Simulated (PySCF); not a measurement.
# C5H4N2Si: what the fields show

Input

```
{"job": {"kind": "uv", "xc": "PBE0", "basis": "def2-SVPD", "nstates": 8, "ntriplets": 3}, "charge": 0, "multiplicity": 1}
C     -1.928257     0.010031     0.795526
Si    -0.529693     0.746785    -0.248547
C      0.235446     2.182991     0.678526
N      0.694418     3.067019     1.242625
C      0.866320    -0.466713    -0.393269
C      1.779800    -1.258698    -0.488802
C      2.802698    -2.153650    -0.600839
N      3.661301    -2.911368    -0.698126
H     -1.566107    -0.330349     1.763084
H     -2.710801     0.743227     0.975206
H     -2.381624    -0.841325     0.294093
H     -0.922304     1.211365    -1.580786
```

Launched as:

```sh
OMP_NUM_THREADS=1 python probes_run.py task.json out
```

Geometry: GFN2-xTB.

Level of theory: PBE0/def2-SVPD, SCF density, gas phase in PySCF.

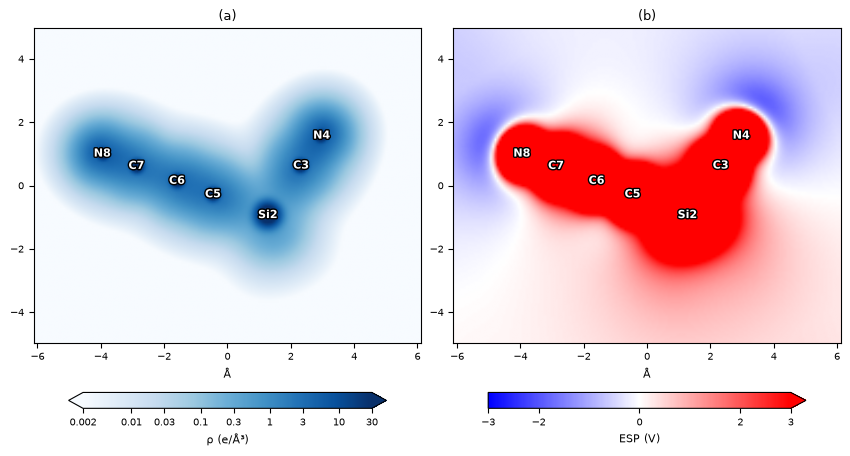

Figure 1. (a) electron density; (b) molecular electrostatic potential on the plane of atoms C3, Si2 and C5.

What does the map show?

Answer.
- The plane passes through Si, C and N nuclei.
- C–N (1.14 Å): ρ at the midpoint is about 3.6 e/Å³.
- C–C (1.21 Å): ρ at the midpoint is about 2.7 e/Å³.
- C–Si (1.86 Å): the density is about 0.93 e/Å³ at the midpoint.
- C–C (1.36 Å): ρ is about 2.1 e/Å³ halfway.
- In this plane, outside the dense part of the molecule, the potential is most negative (−1.9 V) near N4.

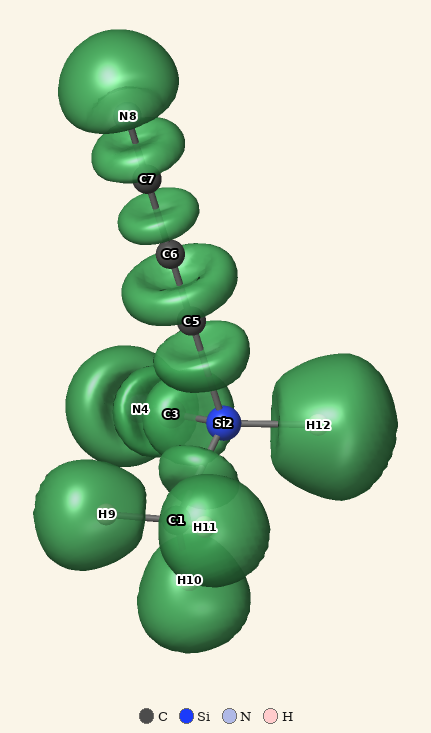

Figure 2. Isosurface of the electron localisation function at 0.8 (green), seen at an oblique angle. Only the valence region is drawn (cores and ρ < 0.01 e/Å³ removed).

What do the ELF domains correspond to?

Answer. At this value the surface marks out two regions between bonded C–C atoms (shared pairs), two regions between bonded C–N atoms (shared pairs), three regions between bonded C–Si atoms (shared pairs), four regions around hydrogen nuclei and two lobes on N, pointing away from the bonds (lone pairs). Along the contacts the grid gives the following. C–N (1.14 Å): the ELF peaks at about 0.85 between the atoms: a multiple bond. C–C (1.21 Å): the ELF peaks at about 0.85 between the atoms; a multiple bond.

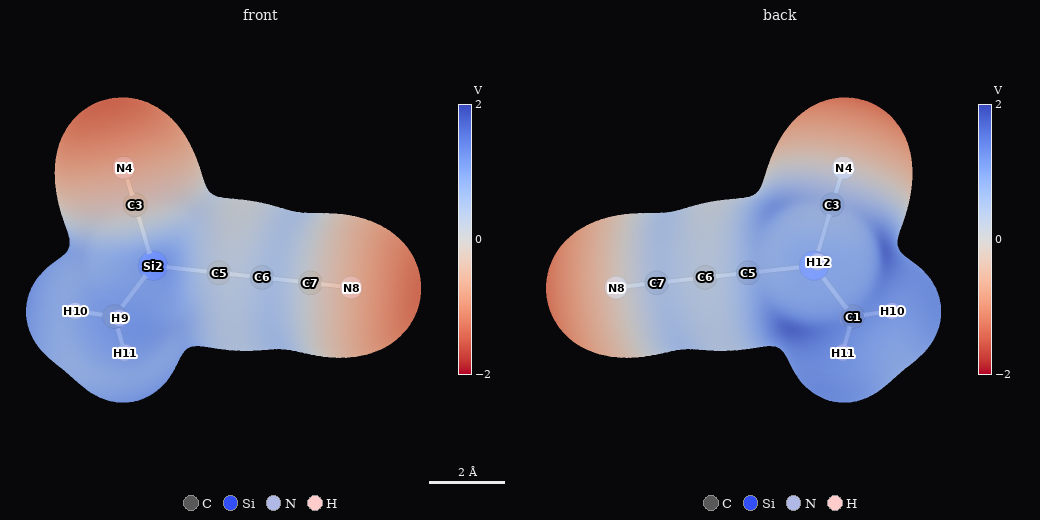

Figure 3. The electrostatic potential painted on the density surface at 0.001 e/bohr³, seen from the front and from behind; red is negative and blue positive.

Which sites attract a positive test charge, and which a negative one?

Answer. A positive charge is drawn to the negative regions and a negative charge to the positive ones. The most negative region (about −1.4 V, or −32 kcal/mol for a unit charge) lies over N4, the most positive (about +1.7 V, or +39 kcal/mol for a unit charge) over Si2. N4 is a likely acceptor of a hydrogen bond.

The TDDFT PBE0/def2-SVPD run behind this (12 atoms in its input) took 66 s (wall time) on one thread of Arm Neoverse N1, with a peak memory of 0.75 GiB. The host was shared with other jobs.
